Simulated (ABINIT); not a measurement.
# GaB (P4/mmm) in ABINIT: single point with LDA-PZ

Aim: the single point of GaB with LDA-PZ.

Everything below comes from runs of ABINIT 10.8.3 (patched build). Logs are shortened: lines on timing, memory, paths and dates and some standing lists are left out, and cuts for length are marked. The log counts tension as positive stress, the text compression.

### 1 Starting point

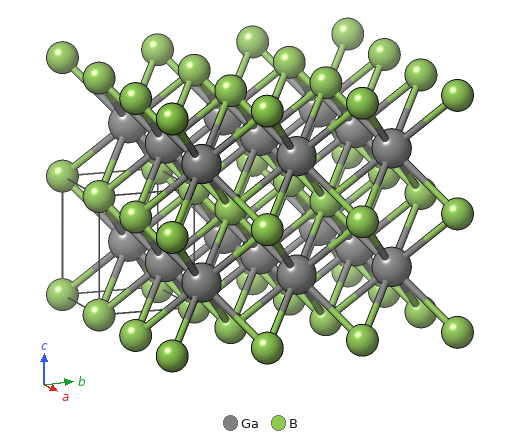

The structure, seen slightly off an axis (gallium grey, boron green).

The cell was built by a generator and needn't be a form met in nature.

### 2 Single point, LDA-PZ

File run.abi:

```
# Pseudopotentials
pp_dirpath "./"
pseudos "Ga.upf, B.upf"

# Structure
acell 5.136729141 5.136729141 6.1155505818
rprim
     1.0000000000     0.0000000000     0.0000000000
     0.0000000000     1.0000000000     0.0000000000
     0.0000000000     0.0000000000     1.0000000000
ntypat 2
znucl 31 5
natom 2
typat 1 2
xcart
     1.3591200000     1.3591200000     1.6181050000
     0.0000000000     0.0000000000     0.0000000000 Angstrom

# Plane-wave basis
ecut 40.0

# k points
kptopt 1
ngkpt 8 8 6
nshiftk 1
shiftk 0.0 0.0 0.0

# Exchange and correlation
ixc 2

# Bands and occupations
nband 12
occopt 3
tsmear 0.00183747

# SCF cycle
nstep 100
tolvrs 1.0e-10

# Output
iomode 3
prtwf 0
prtden 0
prteig 0
prtebands 0
enunit 1
```

Potentials or basis: PseudoDojo NC SR LDA v0.4.1 standard.

Started as:

```bash
> abinit run.abi > log 2>&1
```

run.abo:

```text
.Version 10.8.3 of ABINIT
 Symmetries : space group P4/m m m (#123); Bravais tP (primitive tetrag.)
================================================================================
 Values of the parameters that define the memory need of the present run
     intxc =       0    ionmov =       0      iscf =       7    lmnmax =       6
     lnmax =       6     mgfft =      36  mpssoang =       3    mqgrid =    3001
     natom =       2  nloc_mem =       1    nspden =       1   nspinor =       1
    nsppol =       1      nsym =      16    n1xccc =    2501    ntypat =       2
    occopt =       3   xclevel =       1
       mpw =        1993          nfft =       32400          nkpt =          60
================================================================================
================================================================================

--------------------------------------------------------------------------------
------------- Echo of variables that govern the present computation ------------
--------------------------------------------------------------------------------
 -outvars: echo values of preprocessed input variables --------
            acell      5.1367291410E+00  5.1367291410E+00  6.1155505818E+00 Bohr
              amu      6.97230000E+01  1.08110000E+01
             ecut      4.00000000E+01 Hartree
           enunit           1
                       outvar_i_n : Printing only first  50 k-points.
              ixc           2
                       outvar_i_n : Printing only first  50 k-points.
         kptrlatt        8    0    0      0    8    0      0    0    6
          kptrlen      3.66933035E+01
            natom           2
            nband          12
            ngfft          30      30      36
             nkpt          60
            nstep         100
             nsym          16
           ntypat           2
                       prtocc : prtvol=0, do not print more k-points.
           occopt           3
           prtden           0
        prtebands           0
           prteig           0
            prtwf           0
          spgroup         123
           tolvrs      1.00000000E-10
           tsmear      1.83747000E-03 Hartree
            typat      1  2
                       outvars : Printing only first  50 k-points.
           xangst      1.3591200000E+00  1.3591200000E+00  1.6181050000E+00
                       9.2277121369E-10  9.2277121369E-10  1.0911693185E-09
            xcart      2.5683645722E+00  2.5683645722E+00  3.0577752930E+00
                       1.7437848708E-09  1.7437848708E-09  2.0620111689E-09
             xred      5.0000000034E-01  5.0000000034E-01  5.0000000034E-01
                       3.3947378242E-10  3.3947378242E-10  3.3717506565E-10
            znucl       31.00000    5.00000

================================================================================

 chkinp: Checking input parameters for consistency.

================================================================================
== DATASET  1 ==================================================================

--- !DatasetInfo
iteration_state: {dtset: 1, }
dimensions: {natom: 2, nkpt: 60, mband: 12, nsppol: 1, nspinor: 1, nspden: 1, mpw: 1993, }
cutoff_energies: {ecut:  40.0, pawecutdg:  -1.0, }
electrons: {nelect:   1.60000000E+01, charge:   0.00000000E+00, occopt:   3.00000000E+00, tsmear:   1.83747000E-03, }
meta: {optdriver: 0, ionmov: 0, optcell: 0, iscf: 7, paral_kgb: 0, }
...

 Exchange-correlation functional for the present dataset will be:
  LDA: Perdew-Zunger-Ceperley-Alder - ixc=2
  J.P.Perdew and A.Zunger, PRB 23, 5048 (1981)

 Real(R)+Recip(G) space primitive vectors, cartesian coordinates (Bohr,Bohr^-1):
 R(1)=  5.1367291  0.0000000  0.0000000  G(1)=  0.1946764  0.0000000  0.0000000
 R(2)=  0.0000000  5.1367291  0.0000000  G(2)=  0.0000000  0.1946764  0.0000000
 R(3)=  0.0000000  0.0000000  6.1155506  G(3)=  0.0000000  0.0000000  0.1635176
 Unit cell volume ucvol=  1.6136483E+02 bohr^3
 Angles (23,13,12)=  9.00000000E+01  9.00000000E+01  9.00000000E+01 degrees

 getcut: wavevector=  0.0000  0.0000  0.0000  ngfft=  30  30  36
         ecut(hartree)=     40.000   => boxcut(ratio)=   2.05135

--- Pseudopotential description ------------------------------------------------
- pspini: atom type   1  psp file is ./Ga.upf
12 -1012 2 -1 1858                            pspcod,pspxc,lmax,lloc,mmax
     nproj     2     2     2

- pspini: atom type   2  psp file is ./B.upf
12 -1012 1 -1 1498                            pspcod,pspxc,lmax,lloc,mmax
     nproj     2     2     0

   4.44440362E+02                                ecore*ucvol(ha*bohr**3)
--------------------------------------------------------------------------------

================================================================================

--- !BeginCycle
iteration_state: {dtset: 1, }
solver: {iscf: 7, nstep: 100, nline: 4, wfoptalg: 0, }
tolerances: {tolvrs: 1.00E-10, }
...

     iter   Etot(hartree)      deltaE(h)  residm     vres2
 ETOT  1  -78.474636166594    -7.847E+01 6.477E-01 2.361E+02
 ETOT  2  -79.184010071260    -7.094E-01 7.252E-02 1.987E+02
 ETOT  3  -79.220567359495    -3.656E-02 2.518E-02 1.377E+01
 ETOT  4  -79.223041511436    -2.474E-03 1.332E-02 8.250E-01
 ETOT  5  -79.223193298618    -1.518E-04 3.865E-03 5.398E-02
 ETOT  6  -79.223205043939    -1.175E-05 1.929E-03 4.729E-05
 ETOT  7  -79.223205060581    -1.664E-08 6.883E-04 2.186E-07
 ETOT  8  -79.223205060699    -1.176E-10 5.376E-04 4.049E-09
 ETOT  9  -79.223205060703    -4.633E-12 3.180E-04 5.309E-09
 ETOT 10  -79.223205060705    -1.393E-12 2.367E-04 5.316E-12

 At SCF step   10       vres2   =  5.32E-12 < tolvrs=  1.00E-10 =>converged.

 Cartesian components of stress tensor (hartree/bohr^3)
  sigma(1 1)=  2.69597874E-04  sigma(3 2)=  0.00000000E+00
  sigma(2 2)=  2.69597874E-04  sigma(3 1)=  0.00000000E+00
  sigma(3 3)=  1.81369466E-04  sigma(2 1)=  0.00000000E+00

--- !ResultsGS
iteration_state: {dtset: 1, }
comment   : Summary of ground state results
lattice_vectors:
- [  5.1367291,   0.0000000,   0.0000000, ]
- [  0.0000000,   5.1367291,   0.0000000, ]
- [  0.0000000,   0.0000000,   6.1155506, ]
lattice_lengths: [   5.13673,    5.13673,    6.11555, ]
lattice_angles: [ 90.000,  90.000,  90.000, ] # degrees, (23, 13, 12)
lattice_volume:   1.6136483E+02
convergence: {deltae: -1.393E-12, res2:  5.316E-12, residm:  2.367E-04, diffor: null, }
etotal    :  -7.92232051E+01
entropy   :   0.00000000E+00
fermie    :   2.63262683E-01
cartesian_stress_tensor: # hartree/bohr^3
- [  2.69597874E-04,   0.00000000E+00,   0.00000000E+00, ]
- [  0.00000000E+00,   2.69597874E-04,   0.00000000E+00, ]
- [  0.00000000E+00,   0.00000000E+00,   1.81369466E-04, ]
pressure_GPa:  -7.0666E+00
xred      :
- [  5.0000E-01,   5.0000E-01,   5.0000E-01, Ga]
- [  3.3947E-10,   3.3947E-10,   3.3718E-10,  B]
cartesian_forces: # hartree/bohr
- [ -0.00000000E+00,  -0.00000000E+00,  -0.00000000E+00, ]
- [ -0.00000000E+00,  -0.00000000E+00,  -0.00000000E+00, ]
force_length_stats: {min:   0.00000000E+00, max:   0.00000000E+00, mean:   0.00000000E+00, }
...

 Integrated electronic density in atomic spheres:
 ------------------------------------------------
 Atom  Sphere_radius  Integrated_density
    1        2.00000         10.82455398
    2        2.00000          2.04230248
================================================================================

 ----iterations are completed or convergence reached----

 Mean square residual over all n,k,spin=   11.859E-07; max=  23.667E-05
 reduced coordinates (array xred) for    2 atoms
       0.500000000339      0.500000000339      0.500000000337
       0.000000000339      0.000000000339      0.000000000337
 rms dE/dt=  0.0000E+00; max dE/dt=  0.0000E+00; dE/dt below (all hartree)
    1       0.000000000000      0.000000000000      0.000000000000
    2       0.000000000000      0.000000000000      0.000000000000

 cartesian coordinates (angstrom) at end:
    1      1.35912000000000     1.35912000000000     1.61810500000000
    2      0.00000000092277     0.00000000092277     0.00000000109117

 cartesian forces (hartree/bohr) at end:
    1     -0.00000000000000    -0.00000000000000    -0.00000000000000
    2     -0.00000000000000    -0.00000000000000    -0.00000000000000
 frms,max,avg= 0.0000000E+00 0.0000000E+00   0.000E+00  0.000E+00  0.000E+00 h/b

 cartesian forces (eV/Angstrom) at end:
    1     -0.00000000000000    -0.00000000000000    -0.00000000000000
    2     -0.00000000000000    -0.00000000000000    -0.00000000000000
 frms,max,avg= 0.0000000E+00 0.0000000E+00   0.000E+00  0.000E+00  0.000E+00 e/A
 length scales=  5.136729141000  5.136729141000  6.115550581800 bohr
              =  2.718239998154  2.718239998154  3.236209997818 angstroms
 Fermi (or HOMO) energy (eV) =   7.16374   Average Vxc (eV)= -12.19861
 Eigenvalues (   eV  ) for nkpt=  60  k points:
 kpt#   1, nband= 12, wtk=  0.00260, kpt=  0.0000  0.0000  0.0000 (reduced coord)
  -8.33425   -8.17328   -7.85789   -7.85789   -7.81502   -6.23272    5.38842    8.95950
   9.70548    9.70548   16.26522   16.70813
 prteigrs : prtvol=0 or 1, do not print more k-points.

--- !EnergyTerms
iteration_state     : {dtset: 1, }
comment             : Components of total free energy in Hartree
kinetic             :  6.43299508419375E+01
hartree             :  2.06631193445399E+01
xc                  : -2.17217580656156E+01
Ewald energy        : -5.18492181947675E+01
psp_core            :  2.75425786045604E+00
local_psp           : -5.54477818134975E+01
non_local_psp       : -3.79515074939339E+01
internal            : -7.92229375208811E+01
'-kT*entropy'       : -2.67539823524514E-04
total_energy        : -7.92232050607046E+01
total_energy_eV     : -2.15577323255139E+03
band_energy         : -2.51435251446677E+00
...

 Cartesian components of stress tensor (hartree/bohr^3)
  sigma(1 1)=  2.69597874E-04  sigma(3 2)=  0.00000000E+00
  sigma(2 2)=  2.69597874E-04  sigma(3 1)=  0.00000000E+00
  sigma(3 3)=  1.81369466E-04  sigma(2 1)=  0.00000000E+00

-Cartesian components of stress tensor (GPa)         [Pressure= -7.0666E+00 GPa]
- sigma(1 1)=  7.93184331E+00  sigma(3 2)=  0.00000000E+00
- sigma(2 2)=  7.93184331E+00  sigma(3 1)=  0.00000000E+00
- sigma(3 3)=  5.33607392E+00  sigma(2 1)=  0.00000000E+00

== END DATASET(S) ==============================================================
================================================================================

 -outvars: echo values of variables after computation  --------
            acell      5.1367291410E+00  5.1367291410E+00  6.1155505818E+00 Bohr
           etotal     -7.9223205061E+01
            fcart     -0.0000000000E+00 -0.0000000000E+00 -0.0000000000E+00
                      -0.0000000000E+00 -0.0000000000E+00 -0.0000000000E+00
           strten      2.6959787442E-04  2.6959787442E-04  1.8136946597E-04
                       0.0000000000E+00  0.0000000000E+00  0.0000000000E+00
           xangst      1.3591200000E+00  1.3591200000E+00  1.6181050000E+00
                       9.2277121369E-10  9.2277121369E-10  1.0911693185E-09
             xred      5.0000000034E-01  5.0000000034E-01  5.0000000034E-01
                       3.3947378242E-10  3.3947378242E-10  3.3717506565E-10
 Calculation completed.
```

Run time: 46 s. Hardware: 1 thread of Intel Xeon Platinum 8259CL at 2.50GHz (Skylake/Cascade Lake), shared host; peak memory 0.08 GiB.

Results:

```yaml
Free_energy: -2155.7732 eV
Pressure: -7.1 GPa
Band_gap_on_the_k_mesh: none (metal or under the smearing width)
Valence_electrons_inside_the_program's_atomic_spheres: Ga 10.82; B 2.04
```

Stress tensor (GPa, compression positive):
```
-7.93  0.00  0.00
 0.00 -7.93  0.00
 0.00  0.00 -5.34
```

Levels at points of the mesh, in eV from the Fermi level:
| k point | band 4 | band 5 | band 6 | band 7 | band 8 | band 9 | band 10 | band 11 | band 12 |
| --- | --- | --- | --- | --- | --- | --- | --- | --- | --- |
| (0.00, 0.00, 0.00) | -15.02 | -14.98 | -13.40 | -1.78 | 1.80 | 2.54 | 2.54 | 9.10 | 9.54 |
| (0.50, 0.00, 0.00) | -15.08 | -15.00 | -8.62 | -8.39 | 1.81 | 4.89 | 5.27 | 5.41 | 5.44 |
| (0.50, 0.50, 0.00) | -15.08 | -14.83 | -4.56 | -4.56 | -3.48 | -2.20 | 3.16 | 7.46 | 7.46 |
| (0.00, 0.00, 0.50) | -15.07 | -14.98 | -10.08 | -9.83 | 4.17 | 4.17 | 7.70 | 9.40 | 9.40 |
| (0.50, 0.00, 0.50) | -15.04 | -14.92 | -5.53 | -5.41 | -5.01 | -4.46 | 5.28 | 10.00 | 11.65 |
| (0.50, 0.50, 0.50) | -14.94 | -14.83 | -1.94 | -1.40 | -1.40 | -0.45 | -0.01 | -0.01 | 0.96 |
